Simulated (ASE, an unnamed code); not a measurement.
# Gaps and forces of twisted 1T-ZrS2 monolayer on bilayer, 7.34° (549 atoms) up the ladder of functionals, part 2 of 2

Aim: see how levels and forces of twisted 1T-ZrS2 monolayer on bilayer, 7.34° (549 atoms) change from semilocal to hybrid functionals, and at what cost.

unnamed code; Kohn-Sham DFT, PBE+D4, PAW (set soft_2), plane waves.

The cell: 183 Zr and 366 S. Beside vacuum, support functions can miss their usual error bounds without a warning. The Brillouin zone is sampled at Γ only, in a cell whose shortest periodic width is 25 Å.

So far. Step 4 (Functional LDA (no dispersion)): Forces differ from the reference by 171 meV/Å r.m.s., 149 % of their size; the gap by -0.12 eV. Step 5 (Functional HSE06+D4, support functions): Forces differ from the reference by 103 meV/Å r.m.s., 90 % of their size; the gap by +0.79 eV. It took 1.9 min and 23 cycles; the reference's time can't be set against it, since the two runs asked for unlike analyses.

## (6) Functional PBEsol+D4

PBEsol restores the gradient expansion of exchange for slowly varying densities and usually gives shorter bonds in solids than PBE. Besides, the parameters of the dispersion term change with the functional.

This step: Kohn-Sham DFT, PBEsol+D4, PAW (set soft_2), plane waves (unnamed code).

Input file input.yaml:

```yaml
crystal:
  lattice:
    - [28.5855, 0.0, 0.0]
    - [-14.29275, 24.75577, 0.0]
    - [0.0, 0.0, 29.16]
  atoms:
    [... the 549 atom lines of step 2 ...]
kpoints:
  mp_grid: { grid: [1, 1, 1] }
hamiltonian:
  xc: pbesol
  dispersion: d4
scf:
  occupations: { method: fixed }
output:
  forces: true
  populations: true
  dos:
    method: { smearing: { sigma: 0.08 } }
    de: 0.1
    projected: { site_lists: { S: [S], Zr: [Zr] } }
  eigenvalues: true
```

The run is started by

```
$ dft run input.yaml --threads 32 --pin off --max-ram 143360MiB --backend cuda --events-out ev --progress --plain --runs-dir out
```

Numbers of over 12 decimals in the logs are rounded to 6 here.

The log of the run:

```text
[...]
GPU FFT provider: cuFFT
GPU libraries: cuBLAS 13.8.1, cuFFT 12.4.0, cuSOLVER 12.3.2
[...]
Crystal: 549 atoms, lattice volume = 20635.251 Å³
Basis set: ecut = 420 eV, 403381 PW (Γ), exchange–correlation on 384×384×400 points (8 copies of the dense FFT grid, shifted against one another)
Bands: 2745, of which v1, the nominal top of the filled ones, is band 2196 counted from 1 (2195 counted from 0)
Symmetry: 1 space group operations
[...]
k-points: 1
[...]
GPU buffer pool allocated for 7372800 grid points (all kernels)
[...]
SCF iter   1: F=—  HF=-1080344.341376 eV  |F-HF|=—  |Δ(HF+E_count)|=         —  Δρ=4.08e-3  dr2=7.49e0  ethr=1.77e-3  ⟨swp⟩=6.0  Hψ=10637  notcnv=0  defer=525
[...]
SCF iter  11: F=—  HF=-1080342.956035 eV  |F-HF|=—  |Δ(HF+E_count)|=   1.93e-7  Δρ=3.77e-7  dr2=1.17e-7  ethr=2.28e-12  ⟨swp⟩=15.0  Hψ=13171  notcnv=0
SCF iter  12: F=-1080342.956035 eV  HF=-1080342.956035 eV  |F-HF|=1.05e-8  |Δ(HF+E_count)|=   5.45e-8  Δρ=1.62e-7  dr2=1.82e-8  ethr=2.28e-12  ⟨swp⟩=3.0  Hψ=6006  notcnv=0
SCF 1 converged in 12 iterations: F = -1080342.956035 eV  dr2 = 1.82e-8
[...]
SCF converged after 12 iterations
Free energy (F): -1080342.956035 eV
[...]
Internal energy: -1080342.956035 eV  (E = F + TS)
E sigma→0 (E₀):  -1080342.956035 eV
Fermi energy:    1.630657 eV
[...]
Σ components = -1080342.956035   (vs F -1080342.956035, Δ=0.00e0)
--- Forces (eV/Å), atoms counted from 1 ---
[... 549 lines of forces left out ...]
  max |Σ_I F_I| component: 1.42e-4 eV/Å
--- Band table (eV) ---
[... left out ...]
--- Löwdin populations: 549 sites ---
  site symbol       q [e]
[... 549 lines, one an atom, left out ...]
  spilling = 0.005746 (of n_electrons = 4392.000000)
```

Wall time 32 s (1 × NVIDIA GB200 with 32 threads of Arm Neoverse V2, shared host); peak memory 12 GiB.

That memory is the host's; the program planned up to 119 GiB on the GPU.

Forces differ from the reference by 92 meV/Å r.m.s., 81 % of their size; the gap by -0.075 eV.

## (7) Functional PBE0+D4, support functions

PBE0 mixes in a quarter of exact exchange at all ranges. Besides, the parameters of the dispersion term change with the functional and the basis becomes support functions.

This step: Kohn-Sham DFT, PBE0+D4, PAW (set soft_2), localised support functions (medium) (unnamed code).

input.yaml, the sections that differ from step 6:

```yaml
hamiltonian:
  xc: pbe0
  dispersion: d4
scf:
  occupations: { method: fixed }
  eigensolver: { kind: { support_functions: { accuracy: medium } } }
  mixing: { beta: 0.2 }
  max_iter: 150
output:
  forces: true
  populations: true
  dos:
    method: { smearing: { sigma: 0.08 } }
    de: 0.1
    projected: { site_lists: { S: [S], Zr: [Zr] } }
# crystal, kpoints: as in step 6
```

The log of the run:

```text
[...]
GPU FFT provider: cuFFT
GPU libraries: cuBLAS 13.8.1, cuFFT 12.4.0, cuSOLVER 12.3.2
[...]
Crystal: 549 atoms, lattice volume = 20635.251 Å³
Basis set: ecut = 420 eV, 403381 PW (Γ), exchange–correlation on 384×384×400 points (8 copies of the dense FFT grid, shifted against one another)
Bands: 2636, of which v1, the nominal top of the filled ones, is band 2196 counted from 1 (2195 counted from 0)
Symmetry: 1 space group operations
k-points: 1
[...]
GPU buffer pool allocated for 7372800 grid points (all kernels)
[...]
Frozen-core exchange: fock
SCF iter   1: F=—  HF=-1097389.881044 eV  |F-HF|=—  |Δ(HF+E_count)|=         —  Δρ=4.00e-2  dr2=6.11e2  ethr=1.00e-1
[...]
SCF iter  18: F=—  HF=-1097463.999755 eV  |F-HF|=—  |Δ(HF+E_count)|=   3.01e-5  Δρ=2.80e-6  dr2=1.65e-6  ethr=6.75e-11  κ⁻¹=7.1e-6(r=8)
SCF iter  19: F=-1097463.999780 eV  HF=-1097463.999780 eV  |F-HF|=1.35e-8  |Δ(HF+E_count)|=   2.54e-5  Δρ=1.55e-6  dr2=6.26e-7  ethr=3.75e-11
WARN: the long-range part of the exchange is summed on a coarse grid, whose error, but for compensation charges, is estimated at 0.138 meV an atom where the functions' level promises 2.000, 0.141 r.m.s. per atom where the level's tight bound on forces allows 0.052, [...]
[...]
SCF 1 converged in 19 iterations: F = -1097464.015068 eV  dr2 = 6.26e-7
[...]
SCF converged after 19 iterations
[...]
Free energy (F): -1097464.015068 eV
Frozen-core exchange: fock
[...]
Internal energy: -1097464.015068 eV  (E = F + TS)
E sigma→0 (E₀):  -1097464.015068 eV
Fermi energy:    0.766116 eV
[...]
E_exx,outside = -0.000420  (E_exx less half of what E_band holds of it)
[...]
Σ components = -1097464.015068   (vs F -1097464.015068, Δ=0.00e0)
[...]
--- Forces (eV/Å), atoms counted from 1 ---
[... 549 lines of forces left out ...]
  max |Σ_I F_I| component: 3.04e-3 eV/Å
--- Band table (eV) ---
[... left out ...]
[...]
--- Löwdin populations: 549 sites ---
  site symbol       q [e]
[... 549 lines, one an atom, left out ...]
  spilling = 0.006419 (of n_electrons = 4392.000000)
```

It took 2.3 min on 1 × NVIDIA GB200 with 32 threads; peak memory 11 GiB; 4 min of CPU time.

That memory is the host's; the program planned up to 55.5 GiB on the GPU.

Notices of the run: coarse exchange grid error.

Keys that differ from the reference: hamiltonian.xc = "pbe0", support_functions.accuracy = "medium", scf.max_iter = 150 and scf.mixing.beta = 0.2.

Forces differ from the reference by 105 meV/Å r.m.s., 92 % of their size; the gap by +1.5 eV. It took 2.3 min and 19 cycles; the reference's time can't be set against it, since the two runs asked for unlike analyses.

## (8) The ladder side by side

Each row is set against the plane-wave reference (Kohn-Sham DFT, PBE+D4, PAW (set soft_2), plane waves; r.m.s. force component 0.114 eV/Å). Times are for 1 × NVIDIA GB200 with 32 threads of Arm Neoverse V2, shared host. The reference's time includes grids, which some other runs skip.

| run | Δ force, r.m.s. (meV/Å) | share of r.m.s. force (%) | Δ gap (eV) | cycles | time | host memory (GiB) | planned on the GPU (GiB) |
| --- | --- | --- | --- | --- | --- | --- | --- |
| reference | - | - | - | 10 | 35 s | 12 | 119 |
| functional r2SCAN+D4 (500 eV) | 34.3 | 30.0 | 0.318 | 11 | 50 s | 16 | 158 |
| functional LDA (no dispersion) | 171 | 149 | -0.123 | 12 | 31 s | 12 | 120 |
| functional HSE06+D4, support functions | 103 | 90.5 | 0.788 | 23 | 1.9 min | 11 | 53 |
| functional PBEsol+D4 | 92.3 | 80.7 | -0.0753 | 12 | 32 s | 12 | 119 |
| functional PBE0+D4, support functions | 105 | 92.0 | 1.46 | 19 | 2.3 min | 11 | 56 |

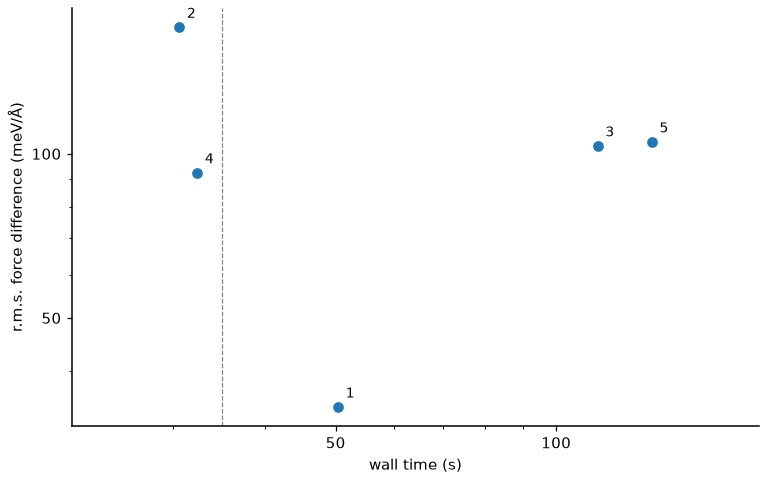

Force difference from the reference against wall time; the dashed line marks the reference's time. Points: 1 functional r2SCAN+D4 (500 eV); 2 functional LDA (no dispersion); 3 functional HSE06+D4, support functions; 4 functional PBEsol+D4; 5 functional PBE0+D4, support functions.

## (9) What the reference run shows

The comparisons rest on this run, so its electronic structure is set out here.

Length of the force by element:

| element | coordination | atoms | mean length of the force (eV/Å) | spread | least | most |
| --- | --- | --- | --- | --- | --- | --- |
| S | all | 366 | 0.162 | 0.0735 | 0.0141 | 0.458 |
| Zr | all | 183 | 0.215 | 0.0896 | 0.0541 | 0.463 |

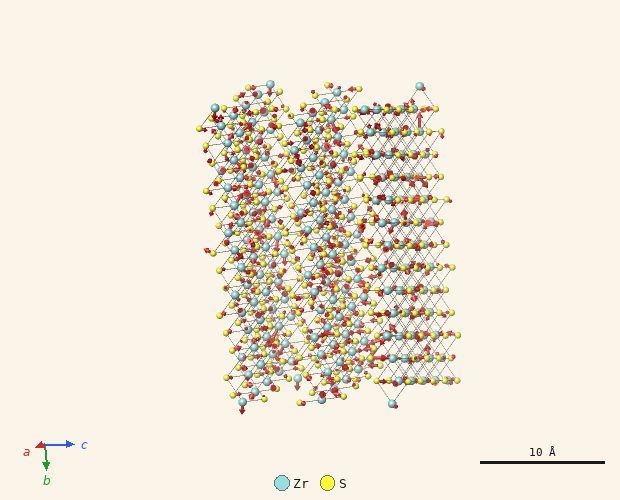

Forces as arrows; the longest in the cell is 0.463 eV/Å. Bonds to atoms that aren't drawn are left out. Some periodic images of atoms are drawn too.

Löwdin charges by element (they lack the spilled electrons, 0.045 e an atom on average):

| element | coordination | atoms | mean charge (e) | spread | least | most |
| --- | --- | --- | --- | --- | --- | --- |
| S | all | 366 | -0.335 | 0.0065 | -0.350 | -0.318 |
| Zr | all | 183 | 0.804 | 0.005 | 0.792 | 0.816 |

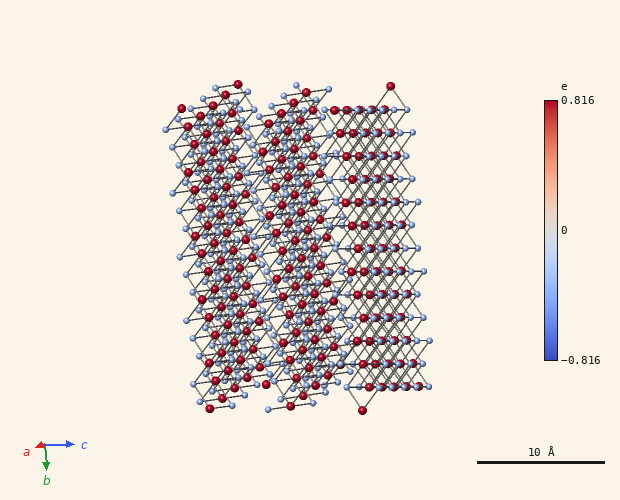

Atoms coloured by Löwdin charge. Bonds to atoms that aren't drawn are left out. Some periodic images of atoms are drawn too.

By region:

| region | atoms | mean length of the force (eV/Å) |
| --- | --- | --- |
| layer 1 | 183 | 0.174 |
| layer 2 | 183 | 0.181 |
| layer 3 | 183 | 0.185 |

Density of states as counts of states in windows of 1 eV (from the Fermi level), total and some projections:

| from (eV) | to (eV) | total | S p | Zr d | S s |
| --- | --- | --- | --- | --- | --- |
| -14 | -13 | 0.0 | 0.0 | 0.0 | 0.0 |
| -13 | -12 | 60.7 | 0.8 | 0.3 | 39.5 |
| -12 | -11 | 666.5 | 5.5 | 65.4 | 554.5 |
| -11 | -10 | 4.6 | 0.1 | 0.1 | 4.3 |
| -10 | -5 | 0.0 | 0.0 | 0.0 | 0.0 |
| -5 | -4 | 64.7 | 40.1 | 16.0 | 0.9 |
| -4 | -3 | 522.8 | 358.7 | 120.3 | 11.6 |
| -3 | -2 | 727.6 | 499.4 | 194.3 | 13.3 |
| -2 | -1 | 517.8 | 420.6 | 71.8 | 11.0 |
| -1 | 0 | 356.3 | 321.1 | 24.4 | 3.3 |
| 0 | 1 | 7.9 | 6.3 | 1.4 | 0.0 |
| 1 | 2 | 287.9 | 54.9 | 216.0 | 3.6 |
| 2 | 3 | 324.7 | 70.6 | 240.9 | 1.0 |

The curve was stored every 0.100 eV, coarse against its broadening of 0.08 eV, so these counts are rough.

With fixed occupations the program's Fermi level is the highest filled level; weight inside the gap is the broadening of levels at its edges.

The stored curve holds about 2927 of the 4392 electrons; the rest, give or take the few that broadening carries across the Fermi level, lie in deeper levels below its range.

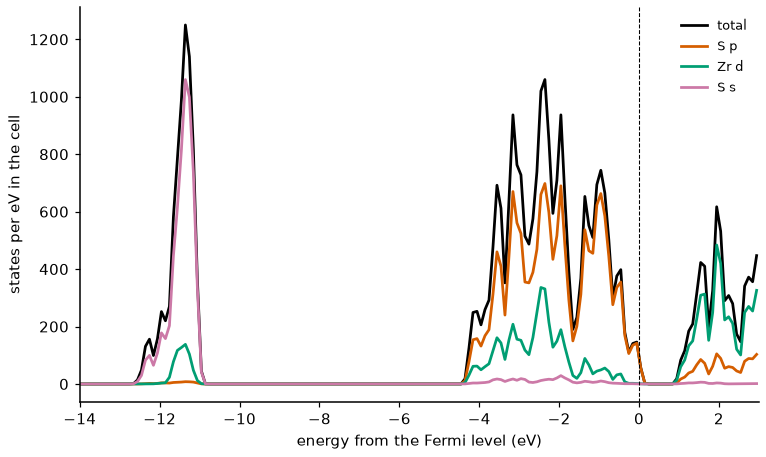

Total and projected density of states, with the broadening of the input.

Not all projections were asked for or kept, so they needn't add up to the total.

The levels nearest the highest filled one (over half full), pooled over k-points and spins:

| level less the highest filled one (eV) | occupation |
| --- | --- |
| -0.048 | 2 |
| -0.0458 | 2 |
| -0.0169 | 2 |
| -0.0148 | 2 |
| -0.0018 | 2 |
| 0 | 2 |
| 1.03 | 0 |
| 1.04 | 0 |
| 1.05 | 0 |
| 1.06 | 0 |
| 1.07 | 0 |
| 1.07 | 0 |

Planar average of the electrostatic potential energy along the normal, with the Fermi level as zero, after a running mean with a triangular window 4 Å wide at its base:

| height (Å) | potential energy (eV) |
| --- | --- |
| 0.0 | 6.41 |
| 1.2 | 6.41 |
| 2.3 | 6.41 |
| 3.5 | 6.40 |
| 4.7 | 6.05 |
| 5.8 | 3.09 |
| 7.0 | -3.25 |
| 8.2 | -7.93 |
| 9.3 | -6.15 |
| 10.5 | -0.01 |
| 11.7 | 2.82 |
| 12.8 | -1.51 |
| 14.0 | -7.14 |
| 15.0 | -7.67 |
| 16.2 | -2.60 |
| 17.4 | 2.47 |
| 18.5 | 0.68 |
| 19.7 | -5.53 |
| 20.8 | -8.13 |
| 22.0 | -4.05 |
| 23.2 | 2.46 |
| 24.3 | 5.88 |
| 25.5 | 6.40 |
| 26.7 | 6.41 |
| 27.8 | 6.41 |
| 29.0 | 6.41 |

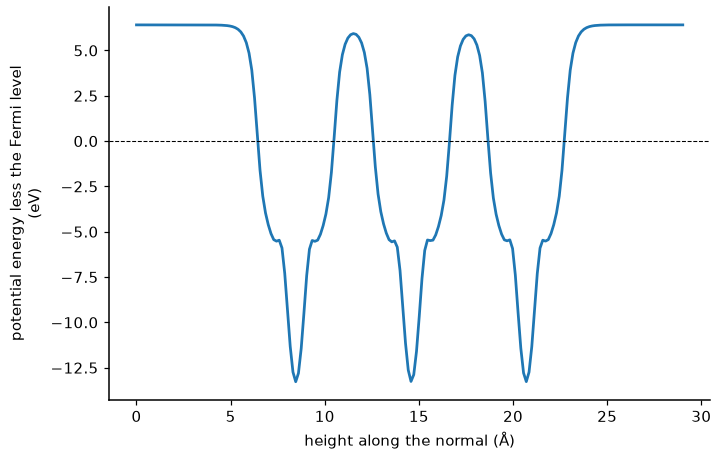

Planar average of the electrostatic potential energy; the dashed line is the Fermi level.

Mean Löwdin charges: S -0.33, Zr +0.80 e (they miss 0.56 % of the electrons, so they add up to more than the cell's charge). The largest share in the top eV of filled states is S p (91 % of the projected weight), and in the lowest eV of empty states Zr d (78 % of the projected weight). The potential stands 6.41 eV above the highest filled level over the upper face and 6.41 eV under the lower one, a reading of the ionisation potential at this level.

## (10) Distances and neighbours

Bonds and neighbours are counted at the geometry of the runs.

Normalised to the volume that the atoms fill. Pair distribution functions g(r), in bins of 0.2 Å:

| r (Å) | total | S-S | S-Zr | Zr-Zr |
| --- | --- | --- | --- | --- |
| 2.50 | 5.30 | 0.00 | 11.90 | 0.00 |
| 2.70 | 0.06 | 0.00 | 0.13 | 0.00 |
| 2.90 | 0.00 | 0.00 | 0.00 | 0.00 |
| 3.10 | 0.01 | 0.02 | 0.00 | 0.00 |
| 3.30 | 0.07 | 0.16 | 0.00 | 0.00 |
| 3.50 | 0.55 | 1.24 | 0.00 | 0.00 |
| 3.70 | 4.86 | 7.96 | 0.00 | 11.85 |
| 3.90 | 0.47 | 1.05 | 0.00 | 0.00 |
| 4.10 | 0.04 | 0.10 | 0.00 | 0.00 |
| 4.30 | 0.04 | 0.10 | 0.00 | 0.00 |
| 4.50 | 1.82 | 0.12 | 3.97 | 0.00 |
| 4.70 | 0.30 | 0.11 | 0.57 | 0.00 |
| 4.90 | 0.12 | 0.08 | 0.18 | 0.00 |
| 5.10 | 0.80 | 1.60 | 0.19 | 0.00 |
| 5.30 | 0.33 | 0.56 | 0.19 | 0.00 |
| 5.50 | 0.12 | 0.07 | 0.19 | 0.00 |
| 5.70 | 2.11 | 0.10 | 4.66 | 0.00 |
| 5.90 | 0.89 | 0.07 | 1.94 | 0.00 |
| 6.10 | 0.16 | 0.16 | 0.15 | 0.16 |
| 6.30 | 2.40 | 4.20 | 0.13 | 4.27 |
| 6.50 | 0.91 | 1.49 | 0.16 | 1.53 |
| 6.70 | 0.19 | 0.21 | 0.15 | 0.29 |
| 6.90 | 0.18 | 0.21 | 0.13 | 0.27 |
| 7.10 | 0.19 | 0.22 | 0.14 | 0.28 |
| 7.30 | 1.15 | 1.66 | 0.14 | 3.20 |
| 7.50 | 0.51 | 0.69 | 0.14 | 1.24 |
| 7.70 | 1.39 | 0.16 | 2.89 | 0.26 |
| 7.90 | 0.79 | 0.19 | 1.52 | 0.25 |

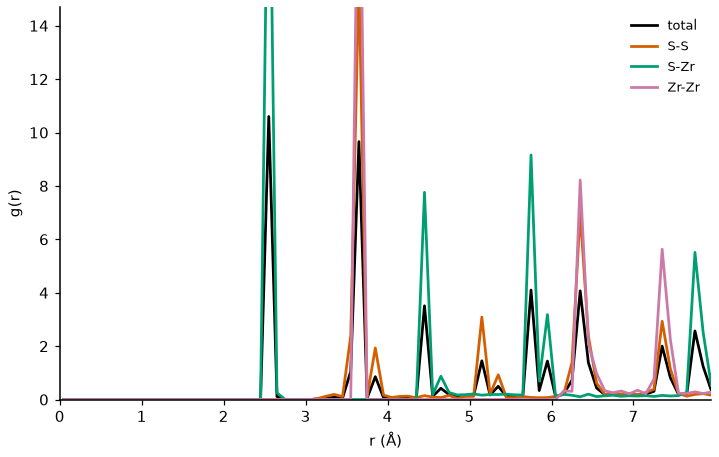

Pair distribution functions, with peaks cut at 14.

Bonds by pair of elements; cutoffs follow the first minimum of g(r), held within bounds set by covalent radii, and pairs that aren't listed don't count as bonded:

| pair A-B | cutoff (Å) | bonds | mean length (Å) | spread (Å) | shortest (Å) | B about A | A about B |
| --- | --- | --- | --- | --- | --- | --- | --- |
| S-Zr | 3.28 | 1098 | 2.57 | 0.014 | 2.53 | 3 | 6 |

How many atoms have how many bonded neighbours:

| element | mean | 3 | 6 |
| --- | --- | --- | --- |
| S | 3 | 366 | 0 |
| Zr | 6 | 0 | 183 |

By these cutoffs all S atoms have 3 and all Zr atoms have 6 bonded neighbours.

Local excerpt of 13 atoms (numbers count through the whole input) about Zr25, which bears the longest force; x, y, z are measured from there.

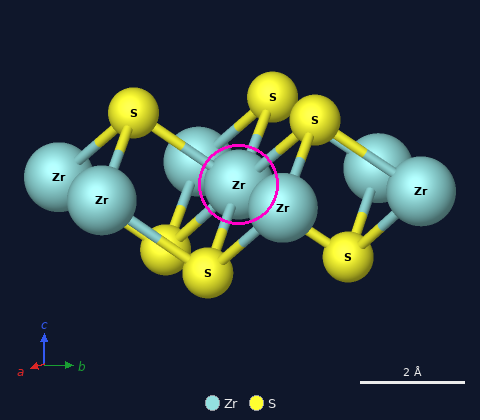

The atoms of the table, within 3.7 Å (arrows a, b, c point along x, y, z); some may hide others; the central atom is ringed.

| atom | x | y | z | distance (Å) | bonds | Löwdin charge (e) | Fx | Fy | Fz (eV/Å) |
| --- | --- | --- | --- | --- | --- | --- | --- | --- | --- |
| Zr25 | 0.00 | 0.00 | 0.00 | 0.00 | 6 | 0.81 | 0.111 | 0.412 | -0.180 |
| S12 | -0.92 | -1.86 | -1.46 | 2.54 | 3 | -0.33 | -0.028 | -0.010 | 0.098 |
| S23 | 1.18 | -1.73 | 1.46 | 2.55 | 3 | -0.32 | -0.048 | 0.047 | 0.064 |
| S11 | -2.10 | -0.10 | 1.45 | 2.56 | 3 | -0.32 | 0.088 | -0.076 | 0.096 |
| S27 | 2.13 | 0.17 | -1.46 | 2.59 | 3 | -0.34 | -0.126 | -0.024 | 0.161 |
| S26 | 0.94 | 1.93 | 1.45 | 2.59 | 3 | -0.34 | 0.028 | -0.105 | -0.072 |
| S15 | -1.19 | 1.81 | -1.47 | 2.62 | 3 | -0.34 | 0.169 | -0.135 | 0.245 |
| Zr10 | -3.03 | -1.99 | 0.00 | 3.63 | 6 | 0.81 | -0.196 | -0.160 | -0.022 |
| Zr22 | 0.26 | -3.62 | 0.01 | 3.63 | 6 | 0.80 | -0.159 | -0.171 | 0.014 |
| Zr46 | 3.29 | -1.58 | 0.01 | 3.65 | 6 | 0.81 | 0.151 | -0.020 | -0.018 |
| Zr13 | -3.26 | 1.64 | 0.01 | 3.65 | 6 | 0.80 | -0.001 | 0.269 | -0.154 |
| Zr49 | 3.05 | 2.07 | 0.00 | 3.69 | 6 | 0.81 | 0.062 | -0.040 | 0.020 |
| Zr28 | -0.22 | 3.69 | 0.01 | 3.69 | 6 | 0.81 | -0.192 | -0.050 | -0.098 |

The column of bonds counts only the pairs S-Zr within 3.28 Å; other neighbours, such as metal atoms beside each other in a compound, aren't counted, and periodic images can show an atom twice.

## (11) Results

- free energy per atom: -1997.7821 eV/atom
- r.m.s. force component: 0.1143 eV/Å
- gap (highest filled to lowest empty level): 1.03 eV
- potential in mid-vacuum, over the Fermi level: 6.41 eV
- wall time of the 6 DFT runs: 6.6 min

In words: In order of size, the gap is 0.907 eV (LDA), 0.954 eV (PBEsol), 1.03 eV (PBE), 1.35 eV (r2SCAN), 1.82 eV (HSE06, in support functions) and 2.49 eV (PBE0, in support functions). Among the changes of functional, dispersion, potentials or spin set against this reference that can be judged, functional LDA (no dispersion) moves the forces most, by 171 meV/Å r.m.s. (149 %). Left aside here: functional HSE06+D4, support functions (103 meV/Å) and functional PBE0+D4, support functions (105 meV/Å). The gap changes by +0.79 eV with HSE06 (besides, the parameters of the dispersion term change with the functional and the basis becomes support functions).

The highest filled and lowest empty levels differ by 1.03 eV (at Γ alone); a semilocal functional tends to put such gaps too low. The potential stands 6.41 eV above the highest filled level over the upper face and 6.41 eV under the lower one, a reading of the ionisation potential at this level. With the cutoffs above, all S atoms have 3 and all Zr atoms have 6 bonded neighbours.

Caveats: The geometry was built by rule, was displaced at random and isn't relaxed at this level: its force components are 0.11 eV/Å r.m.s.

[Logs are printed without paths, hosts, clocks, repeated set-up lines and the standing remarks that a program may print on its own settings, such as how far it seeks lower states.]

[Hosts, paths, dates, database ids (printed as entryN), source tags and the programs' standing remarks are cut or masked in the printed files.]
